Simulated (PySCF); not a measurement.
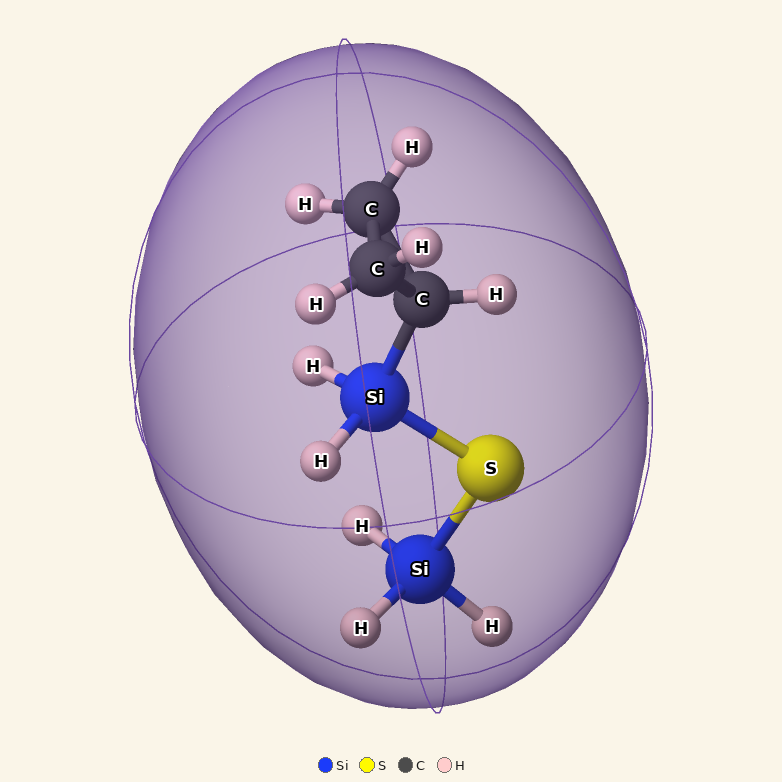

The ellipsoid shows the static dipole polarisability: its half-axes are proportional to the principal values. The computed structure is the end point of a PBE0-D3(BJ)/def2-SVP optimisation. No frequency run is at hand to confirm it as a minimum. Computed with PBE0/def2-SVPD (PySCF 2.14.0).

**Give the principal values, the mean and the anisotropy.**

Principal values 92.9, 97.7, 145.3 bohr³; mean 112.0 bohr³ (16.60 Å³); anisotropy 50.2 bohr³, so the longest axis is 1.56 times the shortest.

Cost: the TDDFT PBE0/def2-SVPD run behind this (16 atoms in its input) took 2 min on one thread (processor not recorded).
